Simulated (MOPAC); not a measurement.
## InHF₂: frequency calculation

InHF₂, SMILES [F][InH][F], computed with PM6-D3, closed shell, dispersion D3 (MOPAC 23.2.5).

The geometry was optimised with PM6-D3.

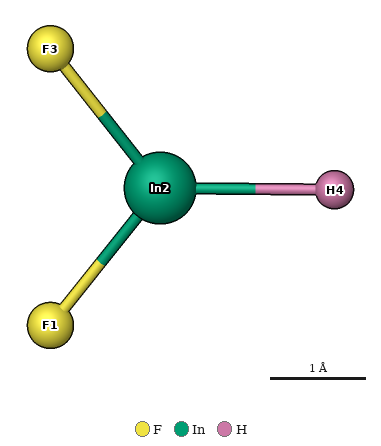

Fig. 1: The structure (ball-and-stick view, seen at a tilt; atoms are numbered from 1 in the order of the input). Sticks mark near contacts. Bond lengths as drawn: F–In 1.97 Å and H–In 1.84 Å.

Input file (f2hin.mop):
```
FORCE THERMO PM6-D3 THREADS=1 AUX(PRECISION=6)
job F2HIn

F     -1.734470 +1    -0.671322 +1     0.252355 +1
In     0.038200 +1     0.110515 +1    -0.087451 +1
F      1.374108 +1    -1.023972 +1     0.805515 +1
H      0.384815 +1     1.631492 +1    -1.065826 +1
```

Command:
```bash
mopac f2hin.mop
```

What the program printed:
```
MOPAC v23.2.5
PM6-D3 CALCULATION RESULTS

 *  PM6-D3     - CORRECT DISPERSION USING D3 METHOD
 *  FORCE      - FORCE CALCULATION SPECIFIED
 *  THREADS=1  - MULTI-THREADING NOT USED
 *  AUX        - OUTPUT AUXILIARY INFORMATION
 *  THERMO     - THERMODYNAMIC QUANTITIES TO BE CALCULATED
FORCE THERMO PM6-D3 THREADS=1 AUX(PRECISION=6)
 job F2HIn

   ATOM   CHEMICAL          X               Y               Z
  NUMBER   SYMBOL      (ANGSTROMS)     (ANGSTROMS)     (ANGSTROMS)

     1       F         -1.73447000  *  -0.67132200  *   0.25235500  *
     2      In          0.03820000  *   0.11051500  *  -0.08745100  *
     3       F          1.37410800  *  -1.02397200  *   0.80551500  *
     4       H          0.38481500  *   1.63149200  *  -1.06582600  *

          CARTESIAN COORDINATES

    NO.       ATOM           X           Y           Z

     1         F         -1.7345     -0.6713      0.2524
     2        In          0.0382      0.1105     -0.0875
     3         F          1.3741     -1.0240      0.8055
     4         H          0.3848      1.6315     -1.0658

           Empirical Formula: H F2 In  =     4 atoms

      MOLECULAR POINT GROUP   :   C2v

      RHF CALCULATION, NO. OF DOUBLY OCCUPIED LEVELS = 9

          HEAT OF FORMATION =     -99.588744 KCALS/MOLE

          CARTESIAN COORDINATE DERIVATIVES

   NUMBER  ATOM         X            Y            Z

     1       F      0.000119     0.000520    -0.000512
     2      In      0.001231    -0.001243     0.001670
     3       F     -0.000772     0.000720    -0.000512
     4       H     -0.000578     0.000003    -0.000645

 DIPOLE           X         Y         Z       TOTAL
 POINT-CHG.     3.501    -4.794    -0.000     5.936
 HYBRID        -1.030     1.410     0.000     1.746
 SUM            2.471    -3.383     0.000     4.190

          GRADIENT NORM =   0.00292

          MOLECULAR WEIGHT =  153.82

          ROTATIONAL CONSTANTS IN CM(-1)

          A =    0.39239774   B =    0.17581793   C =    0.12141615

           PRINCIPAL MOMENTS OF INERTIA IN UNITS OF 10**(-40)*GRAM-CM**2

          A =       71.3377   B =      159.2144   C =      230.5521

          ORIENTATION OF MOLECULE IN FORCE CALCULATION

    NO.       ATOM         X         Y         Z

     1          F      -1.8051   -0.2217    0.0000
     2         In       0.1619   -0.2217    0.0000
     3          F       0.7606    1.6520    0.0000
     4          H       1.2478   -1.7088   -0.0001

    FIRST DERIVATIVES WILL BE USED IN THE CALCULATION OF SECOND DERIVATIVES

          ESTIMATED TIME TO COMPLETE CALCULATION =        0.19 SECONDS

    FOR POINT-GROUP C2v  THERE ARE   4 UNIQUE SYMMETRY FUNCTIONS.

 STEP:   1 TIME =     0.00 SECS, INTEGRAL =      0.00 TIME LEFT: 172799.99
 STEP:   2 TIME =     0.00 SECS, INTEGRAL =      0.00 TIME LEFT: 172799.99
 STEP:   3 TIME =     0.00 SECS, INTEGRAL =      0.00 TIME LEFT: 172799.99
 STEP:   4 TIME =     0.01 SECS, INTEGRAL =      0.01 TIME LEFT: 172799.98
 STEP:   5 TIME =     0.00 SECS, INTEGRAL =      0.01 TIME LEFT: 172799.98
 STEP:   6 TIME =     0.01 SECS, INTEGRAL =      0.02 TIME LEFT: 172799.98
 STEP:   7                       INTEGRAL =      0.02 TIME LEFT: 172799.98
 STEP:   8                       INTEGRAL =      0.02 TIME LEFT: 172799.98
 STEP:   9                       INTEGRAL =      0.02 TIME LEFT: 172799.98
 STEP:  10 TIME =     0.00 SECS, INTEGRAL =      0.02 TIME LEFT: 172799.98
 STEP:  11 TIME =     0.00 SECS, INTEGRAL =      0.02 TIME LEFT: 172799.98
 STEP:  12 TIME =     0.00 SECS, INTEGRAL =      0.02 TIME LEFT: 172799.98

(To convert to Hartree/Bohr^2, multiply by (10^(-21) x N x a0^2)/(4.184 x 627.51) =  0.0642)

           FORCE MATRIX IN MILLIDYNES/ANGSTROM

                  F  1      In  2       F  3       H  4
 ------------------------------------------------------
     F    1   4.901125
    In    2   4.888043   9.991950
     F    3   0.094178   4.887648   4.901125
     H    4   0.080995   3.801764   0.080907   3.770556

          HEAT OF FORMATION =     -99.588744 KCALS/MOLE

          ZERO POINT ENERGY       7.041 KCAL/MOL

           NORMAL COORDINATE ANALYSIS (Total motion = 1 Angstrom)

   Root No.       1         2         3         4         5         6

                 1 A1      1 B1      1 B2      2 A1      2 B2      3 A1

                 146.1     373.3     447.7     700.4     727.7    2530.3

           1    0.0571    0.0000   -0.0128    0.4150    0.4041   -0.0005
           2    0.3997   -0.0000    0.0233   -0.0010    0.0021    0.0002
           3    0.0000    0.0380    0.0000   -0.0000    0.0000   -0.0000
           4    0.0559   -0.0000   -0.0075   -0.0475   -0.0881    0.0052
           5   -0.0766    0.0000   -0.0055    0.0650   -0.0644   -0.0071
           6   -0.0000   -0.0205   -0.0000    0.0000   -0.0000    0.0000
           7   -0.3981    0.0000    0.0183   -0.1254    0.1250   -0.0000
           8    0.0673   -0.0000   -0.0193   -0.3956    0.3843    0.0005
           9    0.0000    0.0380   -0.0000   -0.0000   -0.0000   -0.0000
          10    0.0576    0.0000    0.7571   -0.0528    0.0667   -0.5839
          11   -0.0789   -0.0000    0.5529    0.0723    0.0487    0.7996
          12    0.0000    0.9034    0.0000   -0.0000    0.0000    0.0000

           MASS-WEIGHTED COORDINATE ANALYSIS (NORMAL COORDINATES)

   Root No.       1         2         3         4         5         6

                 1 A1      1 B1      1 B2      2 A1      2 B2      3 A1

                 146.1     373.3     447.7     700.4     727.7    2530.3

           1    0.0925    0.0000   -0.0582    0.6697    0.6398   -0.0022
           2    0.6476   -0.0000    0.1056   -0.0016    0.0032    0.0007
           3    0.0000    0.1723    0.0000   -0.0000    0.0000   -0.0000
           4    0.2228   -0.0000   -0.0842   -0.1883   -0.3430    0.0559
           5   -0.3050    0.0000   -0.0615    0.2578   -0.2505   -0.0765
           6   -0.0000   -0.2285   -0.0000    0.0000   -0.0000    0.0000
           7   -0.6451    0.0000    0.0829   -0.2023    0.1978   -0.0000
           8    0.1091   -0.0000   -0.0876   -0.6384    0.6084    0.0023
           9    0.0000    0.1723   -0.0000   -0.0000   -0.0000   -0.0000
          10    0.0215    0.0000    0.7913   -0.0196    0.0243   -0.5871
          11   -0.0294   -0.0000    0.5778    0.0269    0.0178    0.8039
          12    0.0000    0.9426    0.0000   -0.0000    0.0000    0.0000

          DESCRIPTION OF VIBRATIONS

 VIBRATION          1    1A1         ATOM PAIR     ENERGY CONTRIBUTION    RADIAL
 FREQUENCY           146.07         F 1 -- In2         +41.8% ( 96.4%)      1.8%
 TRANSITION DIPOLE   1.8538         In2 -- F 3         +41.8% ( 96.4%)      1.8%
 TRAVEL (Ang.)       0.2228         In2 -- H 4         +16.3% ( 60.2%)    100.0%
 REDUCED MASS        9.2977
 EFFECTIVE MASS     77.6571
 FORCE CONSTANT      0.1169

 VIBRATION          2    1B1         ATOM PAIR     ENERGY CONTRIBUTION    RADIAL
 FREQUENCY           373.28         In2 -- H 4         +98.5% ( 94.0%)      0.0%
 TRANSITION DIPOLE   0.3584         In2 -- F 3          +0.8% (  8.2%)      0.0%
 TRAVEL (Ang.)       0.3977         F 1 -- In2          +0.8% (  8.2%)      0.0%
 REDUCED MASS        1.1420
 EFFECTIVE MASS      2.9302
 FORCE CONSTANT      0.0938

 VIBRATION          3    1B2         ATOM PAIR     ENERGY CONTRIBUTION    RADIAL
 FREQUENCY           447.71         In2 -- H 4         +99.0% ( 97.8%)      0.0%
 TRANSITION DIPOLE   0.3475         In2 -- F 3          +0.5% (  7.1%)      2.4%
 TRAVEL (Ang.)       0.3981         F 1 -- In2          +0.5% (  7.1%)      2.4%
 REDUCED MASS        0.9506
 EFFECTIVE MASS      1.5487
 FORCE CONSTANT      0.1123

 VIBRATION          4    2A1         ATOM PAIR     ENERGY CONTRIBUTION    RADIAL
 FREQUENCY           700.40         F 1 -- In2         +49.5% ( 71.8%)     91.6%
 TRANSITION DIPOLE   1.3650         In2 -- F 3         +49.5% ( 71.8%)     91.6%
 TRAVEL (Ang.)       0.1044         In2 -- H 4          +1.1% ( 10.7%)    100.0%
 REDUCED MASS        8.8353
 EFFECTIVE MASS     26.2550
 FORCE CONSTANT      2.5537

 VIBRATION          5    2B2         ATOM PAIR     ENERGY CONTRIBUTION    RADIAL
 FREQUENCY           727.72         In2 -- F 3         +48.4% ( 72.0%)     93.8%
 TRANSITION DIPOLE   2.0581         F 1 -- In2         +48.4% ( 72.0%)     93.8%
 TRAVEL (Ang.)       0.0958         In2 -- H 4          +3.3% ( 18.7%)      0.0%
 REDUCED MASS       10.1035
 EFFECTIVE MASS     30.2898
 FORCE CONSTANT      3.1524

 VIBRATION          6    3A1         ATOM PAIR     ENERGY CONTRIBUTION    RADIAL
 FREQUENCY          2530.26         In2 -- H 4        +100.0% (100.0%)    100.0%
 TRANSITION DIPOLE   0.7827
 TRAVEL (Ang.)       0.1633
 REDUCED MASS        0.9991
 EFFECTIVE MASS      1.1981
 FORCE CONSTANT      3.7688

      SYMMETRY NUMBER FOR POINT-GROUP C2v =  2

          SYSTEM IS A GROUND STATE

 job F2HIn

          MOLECULE IS NOT LINEAR

          THERE ARE  6 GENUINE VIBRATIONS IN THIS SYSTEM
          THIS THERMODYNAMICS CALCULATION IS LIMITED TO
          MOLECULES WHICH HAVE NO INTERNAL ROTATIONS

                    CALCULATED THERMODYNAMIC PROPERTIES
                                          *
   TEMP. (K)   PARTITION FUNCTION   H.O.F.    ENTHALPY  HEAT CAPACITY ENTROPY
                                   KCAL/MOL   CAL/MOLE    CAL/K/MOL  CAL/K/MOL

 298.00  VIB.     0.2854D+01                   919.4623     6.4045     5.1692
         ROT.     0.2886D+05                   888.2803     2.9808    23.3900
         INT.     0.8237D+05                  1807.7426     9.3853    28.5593
         TRA.     0.1844D+28                  1480.4672     4.9680    40.9994
         TOT.                      -99.589    3288.2098    14.3534    69.5587

 200.00  VIB.     0.1739D+01                   380.0903     4.4570     3.0003
         ROT.     0.1587D+05                   596.1613     2.9808    22.2014
         INT.     0.2760D+05                   976.2516     7.4378    25.2017
         TRA.     0.1014D+28                   993.6021     4.9680    39.0183
         TOT.                     -100.907    1969.8537    12.4058    64.2200

 210.00  VIB.     0.1825D+01                   425.8621     4.6959     3.2236
         ROT.     0.1707D+05                   625.9693     2.9808    22.3468
         INT.     0.3116D+05                  1051.8314     7.6767    25.5704
         TRA.     0.1091D+28                  1043.2822     4.9680    39.2607
         TOT.                     -100.782    2095.1137    12.6448    64.8311

 220.00  VIB.     0.1917D+01                   473.9795     4.9260     3.4474
         ROT.     0.1831D+05                   655.7774     2.9808    22.4855
         INT.     0.3509D+05                  1129.7569     7.9068    25.9329
         TRA.     0.1170D+28                  1092.9623     4.9680    39.4918
         TOT.                     -100.654    2222.7192    12.8748    65.4247

 230.00  VIB.     0.2014D+01                   524.3521     5.1469     3.6713
         ROT.     0.1957D+05                   685.5855     2.9808    22.6180
         INT.     0.3942D+05                  1209.9375     8.1277    26.2892
         TRA.     0.1251D+28                  1142.6424     4.9680    39.7126
         TOT.                     -100.524    2352.5800    13.0957    66.0019

 240.00  VIB.     0.2118D+01                   576.8868     5.3585     3.8948
         ROT.     0.2086D+05                   715.3935     2.9808    22.7448
         INT.     0.4418D+05                  1292.2804     8.3393    26.6397
         TRA.     0.1333D+28                  1192.3226     4.9680    39.9241
         TOT.                     -100.392    2484.6029    13.3073    66.5637

 250.00  VIB.     0.2228D+01                   631.4898     5.5606     4.1177
         ROT.     0.2218D+05                   745.2016     2.9808    22.8665
         INT.     0.4941D+05                  1376.6913     8.5414    26.9842
         TRA.     0.1417D+28                  1242.0027     4.9680    40.1269
         TOT.                     -100.258    2618.6940    13.5094    67.1111

 260.00  VIB.     0.2344D+01                   688.0670     5.7533     4.3396
         ROT.     0.2352D+05                   775.0097     2.9808    22.9834
         INT.     0.5515D+05                  1463.0767     8.7341    27.3230
         TRA.     0.1503D+28                  1291.6828     4.9680    40.3217
         TOT.                     -100.122    2754.7594    13.7022    67.6447

 270.00  VIB.     0.2468D+01                   746.5260     5.9370     4.5602
         ROT.     0.2489D+05                   804.8177     2.9808    23.0959
         INT.     0.6143D+05                  1551.3437     8.9178    27.6561
         TRA.     0.1591D+28                  1341.3629     4.9680    40.5092
         TOT.                      -99.984    2892.7066    13.8858    68.1653

 280.00  VIB.     0.2599D+01                   806.7762     6.1116     4.7793
         ROT.     0.2629D+05                   834.6258     2.9808    23.2043
         INT.     0.6832D+05                  1641.4020     9.0924    27.9836
         TRA.     0.1680D+28                  1391.0430     4.9680    40.6899
         TOT.                      -99.845    3032.4450    14.0605    68.6735

 290.00  VIB.     0.2737D+01                   868.7299     6.2777     4.9967
         ROT.     0.2771D+05                   864.4339     2.9808    23.3089
         INT.     0.7585D+05                  1733.1638     9.2585    28.3056
         TRA.     0.1771D+28                  1440.7231     4.9680    40.8642
         TOT.                      -99.703    3173.8869    14.2265    69.1698

 300.00  VIB.     0.2884D+01                   932.3024     6.4354     5.2122
         ROT.     0.2915D+05                   894.2419     2.9808    23.4100
         INT.     0.8407D+05                  1826.5443     9.4163    28.6221
         TRA.     0.1863D+28                  1490.4032     4.9680    41.0327
         TOT.                      -99.560    3316.9475    14.3843    69.6548

 310.00  VIB.     0.3038D+01                   997.4125     6.5853     5.4256
         ROT.     0.3062D+05                   924.0500     2.9808    23.5077
         INT.     0.9304D+05                  1921.4624     9.5661    28.9334
         TRA.     0.1957D+28                  1540.0833     4.9680    41.1956
         TOT.                      -99.415    3461.5457    14.5341    70.1289

 320.00  VIB.     0.3201D+01                  1063.9828     6.7276     5.6370
         ROT.     0.3212D+05                   953.8580     2.9808    23.6024
         INT.     0.1028D+06                  2017.8408     9.7084    29.2393
         TRA.     0.2052D+28                  1589.7634     4.9680    41.3533
         TOT.                      -99.269    3607.6042    14.6764    70.5927

 330.00  VIB.     0.3373D+01                  1131.9398     6.8627     5.8461
         ROT.     0.3364D+05                   983.6661     2.9808    23.6941
         INT.     0.1134D+06                  2115.6059     9.8435    29.5402
         TRA.     0.2149D+28                  1639.4435     4.9680    41.5062
         TOT.                      -99.122    3755.0494    14.8115    71.0464

 340.00  VIB.     0.3554D+01                  1201.2137     6.9910     6.0529
         ROT.     0.3518D+05                  1013.4742     2.9808    23.7831
         INT.     0.1250D+06                  2214.6879     9.9718    29.8360
         TRA.     0.2248D+28                  1689.1236     4.9680    41.6545
         TOT.                      -98.973    3903.8115    14.9398    71.4904

 350.00  VIB.     0.3745D+01                  1271.7389     7.1130     6.2573
         ROT.     0.3674D+05                  1043.2822     2.9808    23.8695
         INT.     0.1376D+06                  2315.0212    10.0938    30.1268
         TRA.     0.2348D+28                  1738.8037     4.9680    41.7985
         TOT.                      -98.823    4053.8249    15.0618    71.9253

 360.00  VIB.     0.3945D+01                  1343.4534     7.2289     6.4593
         ROT.     0.3832D+05                  1073.0903     2.9808    23.9534
         INT.     0.1512D+06                  2416.5437    10.2097    30.4128
         TRA.     0.2449D+28                  1788.4838     4.9680    41.9385
         TOT.                      -98.672    4205.0276    15.1778    72.3512

 370.00  VIB.     0.4156D+01                  1416.2990     7.3393     6.6589
         ROT.     0.3993D+05                  1102.8984     2.9808    24.0351
         INT.     0.1660D+06                  2519.1974    10.3201    30.6940
         TRA.     0.2552D+28                  1838.1639     4.9680    42.0746
         TOT.                      -98.520    4357.3613    15.2881    72.7686

 380.00  VIB.     0.4378D+01                  1490.2211     7.4443     6.8560
         ROT.     0.4156D+05                  1132.7064     2.9808    24.1146
         INT.     0.1820D+06                  2622.9275    10.4251    30.9707
         TRA.     0.2656D+28                  1887.8440     4.9680    42.2071
         TOT.                      -98.366    4510.7715    15.3931    73.1777

 390.00  VIB.     0.4611D+01                  1565.1685     7.5444     7.0507
         ROT.     0.4321D+05                  1162.5145     2.9808    24.1920
         INT.     0.1993D+06                  2727.6830    10.5252    31.2428
         TRA.     0.2761D+28                  1937.5242     4.9680    42.3361
         TOT.                      -98.212    4665.2071    15.4932    73.5789

 400.00  VIB.     0.4856D+01                  1641.0935     7.6399     7.2429
         ROT.     0.4489D+05                  1192.3226     2.9808    24.2675
         INT.     0.2180D+06                  2833.4160    10.6207    31.5104
         TRA.     0.2868D+28                  1987.2043     4.9680    42.4619
         TOT.                      -98.056    4820.6203    15.5887    73.9723

   *: NOTE: HEATS OF FORMATION ARE RELATIVE TO THE
            ELEMENTS IN THEIR STANDARD STATE AT 298K
              (=  Standard Enthalpy of Formation).

            Hvib:  Zero-point energy is not included.
                   frequencies of less than zero cm-1 are not included.
            Hrot = (3/2)RT
            Htra = (3/2)RT + pV = (5/2)RT

            Heat capacity is Cp, not Cv

           FORCE CONSTANT IN CARTESIAN COORDINATES (Millidynes/A)

    ATOM   CHEMICAL       X               Y               Z
   NUMBER   SYMBOL  FORCE CONSTANT  FORCE CONSTANT  FORCE CONSTANT

      1       F        4.899149        0.125571        0.046844
      2      In        6.912937        7.176199        0.493554
      3       F        0.571897        4.452823        0.046844
      4       H        1.385211        2.497299        0.073448

 *                    *
 * JOB ENDED NORMALLY *
 *                    *

 TOTAL JOB TIME:             0.05 SECONDS

 == MOPAC DONE ==
```

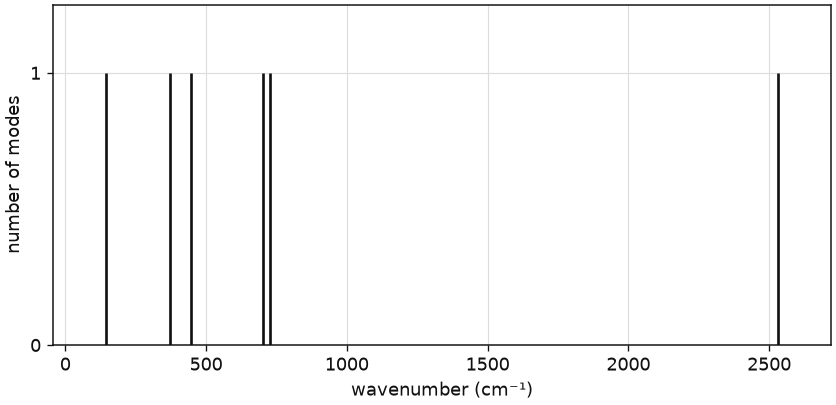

Fig. 2: Harmonic vibrational wavenumbers from the force constants; neighbouring modes closer than 11 cm⁻¹ are counted in one stick. 6 modes from 146 to 2530 cm⁻¹, none imaginary.

Results in brief:

| quantity | value |
| --- | --- |
| outcome | converged |
| heat of formation | −99.59 kcal/mol |
| basis functions | 13 |
| zero-point energy | 0.011221 hartree |
| wavenumbers, lowest and highest | 146 and 2530 cm⁻¹ |
| hardware | 1 thread of Arm Neoverse N1, 16 GiB of memory available, shared host |
| peak memory | 0.083 GiB |

MOPAC's energies along a path are heats of formation.
